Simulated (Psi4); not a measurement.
# wB97X-V/def2-SVPD run of C3H4O (propargyl alcohol)

Aim: the vertical electron affinity of C3H4O (propargyl alcohol) at wB97X-V/def2-SVPD, from 2 runs. 

The calculation is run with Psi4 1.11.

1 further run of the same task is left out (set aside as unsound or not needed).

### 1 The molecule

C3H4O: 8 atoms, total charge 0, spin state singlet. As SMILES, `C#CCO`. The coordinates come from a PBE0-D4/def2-TZVP relaxation. This is one conformer, not always the lowest.

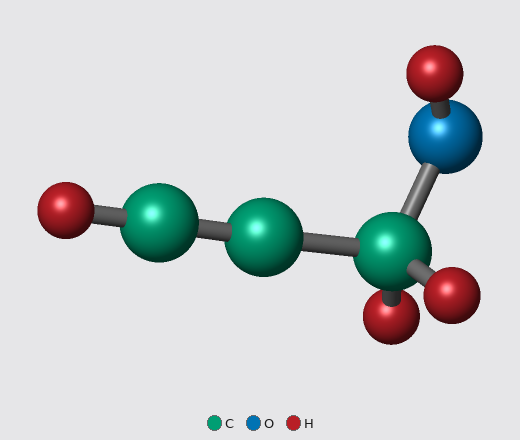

Viewed from a chosen angle; carbon teal, oxygen blue, hydrogen red.

### 2 A single-point energy at wB97X-V/def2-SVPD

The input, c3h4o.json:

```json
{
  "schema_name": "qcschema_input",
  "schema_version": 1,
  "molecule": {
    "schema_name": "qcschema_molecule",
    "schema_version": 2,
    "symbols": ["C", "C", "C", "O", "H", "H", "H", "H"],
    "geometry": [-1.20186582, 2.61504081, -2.05622989, -0.21161153, 1.1840646, -0.60140534, 0.97681833, -0.62143644, 1.10736061, -0.53207129, -2.76183473, 1.60154289, -2.08470807, 3.89952545, -3.32792109, 2.82627439, -1.15957374, 0.33143906, 1.32346969, 0.27752518, 2.93406437, -1.09628682, -3.43329222, 0.01113049],
    "molecular_charge": 0,
    "molecular_multiplicity": 1,
    "fix_symmetry": "c1",
    "fix_com": true,
    "fix_orientation": true
  },
  "driver": "energy",
  "model": {
    "method": "wb97x-v",
    "basis": "def2-SVPD"
  },
  "keywords": {
    "reference": "rks",
    "puream": true,
    "e_convergence": 1e-09,
    "d_convergence": 1e-08,
    "scf_type": "pk",
    "dft_radial_points": 99,
    "dft_spherical_points": 590
  }
}
```

Command:

```bash
psi4 --qcschema c3h4o.json -n 1 --memory 1600MB
```

stdout:

```text
[...]
  Running in c1 symmetry.
[...]
  Nuclear repulsion =  102.524720606367353
[...]
  Multiplicity = 1
[...]
  Nalpha       = 15
  Nbeta        = 15
[...]
    Number of basis functions: 115
[...]
   @RKS iter   1:  -191.52726524442051   -6.78356e-01   4.76288e-03 ADIIS/DIIS
[...]
   @RKS iter  12:  -191.66980064519825   -3.75167e-11   7.19427e-09 DIIS
[...]
    Orbital Energies [Eh]
    ---------------------
    Doubly Occupied:
       1A    -19.242312     2A    -10.362684     3A    -10.296336
       4A    -10.291485     5A     -1.161873     6A     -0.904393
       7A     -0.824751     8A     -0.676567     9A     -0.633603
      10A     -0.596269    11A     -0.574220    12A     -0.480218
      13A     -0.417207    14A     -0.394264    15A     -0.381679
[...]
  @RKS Final Energy:  -191.66980064519825
   => Energetics <=
    Nuclear Repulsion Energy =            102.5247206063673531
    One-Electron Energy =                -461.8118541894506279
    Two-Electron Energy =                 185.6918194220557439
    DFT Exchange-Correlation Energy =     -18.1948126479161623
    Empirical Dispersion Energy =           0.0000000000000000
    VV10 Nonlocal Energy =                  0.1203261637454501
    Total Energy =                       -191.6698006451982508
[...]
 Multipole Moments:
 ------------------------------------------------------------------------------------
     Multipole            Electronic (a.u.)      Nuclear  (a.u.)        Total (a.u.)
 ------------------------------------------------------------------------------------
 L = 1.  Multiply by 2.5417464519 to convert [e a0] to [Debye]
 Dipole X            :          6.0957994           -5.9077753            0.1880242
 Dipole Y            :          3.6179296           -3.4444794            0.1734502
 Dipole Z            :         -3.9838477            3.4594082           -0.5244395
 Magnitude           :                                                    0.5835022
[...]
```

The result, in JSON:

```text
{
 "driver": "energy",
 "model": {
  "method": "wb97x-v",
  "basis": "def2-SVPD"
 },
 "success": true,
 "return_result": -191.66980064519825,
 "properties": {
  "calcinfo_nbasis": 115,
  "calcinfo_nmo": 115,
  "calcinfo_nalpha": 15,
  "calcinfo_nbeta": 15,
  "calcinfo_natom": 8,
  "nuclear_repulsion_energy": 102.52472060636735,
  "return_energy": -191.66980064519825,
  "scf_one_electron_energy": -461.8118541894506,
  "scf_two_electron_energy": 185.69181942205574,
  "scf_vv10_energy": 0.12032616374545008,
  "scf_xc_energy": -18.194812647916162,
  "scf_dipole_moment": [0.18802416852002857, 0.1734502282049024, -0.5244395118506158],
  "scf_total_energy": -191.66980064519825,
  "scf_iterations": 12
 }
}
```

Run time: 2.1 min. Hardware: 1 thread of Intel Xeon Platinum 8488C (Sapphire Rapids), shared host; peak memory 0.86 GiB.

### 3 The doublet anion, same level

The input, input.dat:

```
memory 1600 mb

molecule molecule1 {
  -1 2
  C     -0.636000     1.383820    -1.088110
  C     -0.111980     0.626580    -0.318250
  C      0.516910    -0.328850     0.585990
  O     -0.281560    -1.461500     0.847500
  H     -1.103180     2.063540    -1.761060
  H      1.495600    -0.613620     0.175390
  H      0.700350     0.146860     1.552640
  H     -0.580130    -1.816820     0.005890
  symmetry c1
  no_reorient
  no_com
}

set globals {
  basis                def2-SVPD
  reference            uks
  puream               true
  e_convergence        1e-09
  d_convergence        1e-08
  scf_type             pk
  dft_radial_points    99
  dft_spherical_points 590
  maxiter              100
}

E = energy("wb97x-v")
```

Command:

```bash
psi4 -n 1 input.dat output.dat
```

output.dat:

```text
[...]
  Running in c1 symmetry.
[...]
  Nuclear repulsion =  102.524720575528065
[...]
  Multiplicity = 2
[...]
  Nalpha       = 16
  Nbeta        = 15
[...]
    Number of basis functions: 115
[...]
   @UKS iter   1:  -191.26503804992967   -4.16129e-01   6.44653e-03 ADIIS/DIIS
[...]
   @UKS iter  24:  -191.59792580999729   -4.86864e-11   9.30120e-09 DIIS
[...]
   @S^2 Observed:                7.519224704E-01
[...]
    Orbital Energies [Eh]
    ---------------------
    Alpha Occupied:
       1A    -19.044737     2A    -10.177470     3A    -10.123098
       4A    -10.110144     5A     -0.968630     6A     -0.726297
       7A     -0.645324     8A     -0.497804     9A     -0.455628
      10A     -0.414778    11A     -0.390804    12A     -0.294191
      13A     -0.234025    14A     -0.220301    15A     -0.203217
      16A      0.069763
    Alpha Virtual:
      17A      0.220978    18A      0.239333    19A      0.262413
      20A      0.273833    21A      0.279180    22A      0.291534
      23A      0.331082    24A      0.339352    25A      0.359867
[...]
  @UKS Final Energy:  -191.59792580999729
   => Energetics <=
    Nuclear Repulsion Energy =            102.5247205755280646
    One-Electron Energy =                -467.2244610214517024
    Two-Electron Energy =                 191.2175035682572002
    DFT Exchange-Correlation Energy =     -18.2375547051878684
    Empirical Dispersion Energy =           0.0000000000000000
    VV10 Nonlocal Energy =                  0.1218657728570200
    Total Energy =                       -191.5979258099972924
[...]
 Multipole Moments:
 ------------------------------------------------------------------------------------
     Multipole            Electronic (a.u.)      Nuclear  (a.u.)        Total (a.u.)
 ------------------------------------------------------------------------------------
 L = 1.  Multiply by 2.5417464519 to convert [e a0] to [Debye]
 Dipole X            :          6.3767874           -5.9077752            0.4690122
 Dipole Y            :          4.9117448           -3.4444794            1.4672654
 Dipole Z            :         -3.5336504            3.4594082           -0.0742422
 Magnitude           :                                                    1.5421907
[...]
```

Run time: 4.3 min. Hardware: 1 thread of Intel Xeon Platinum 8488C (Sapphire Rapids), shared host; peak memory 0.86 GiB.

### 4 Outcome

At wB97X-V/def2-SVPD:

| quantity | value |
| --- | --- |
| singlet C3H4O: total energy | -191.66980 Eh |
| singlet C3H4O: dipole moment | 1.48 D |
| singlet C3H4O: HOMO energy | -10.39 eV |
| singlet C3H4O: LUMO energy | 2.02 eV |
| singlet C3H4O: HOMO–LUMO gap | 12.40 eV |
| doublet anion: total energy | -191.59793 Eh |
| doublet anion: HOMO energy (highest over α and β) | 1.90 eV |
| doublet anion: LUMO energy (lowest over α and β) | 6.01 eV |
| doublet anion: ⟨S²⟩ | 0.752 |
| vertical electron affinity (to the doublet anion) | -1.956 eV |

What this shows: The anion lies 1.96 eV (45 kcal/mol) above the neutral: the electron isn't bound at this level, and such a value depends on the basis. The HOMO (doublet anion) lies at positive energy, 1.90 eV; only total energies tell whether the electron is bound.
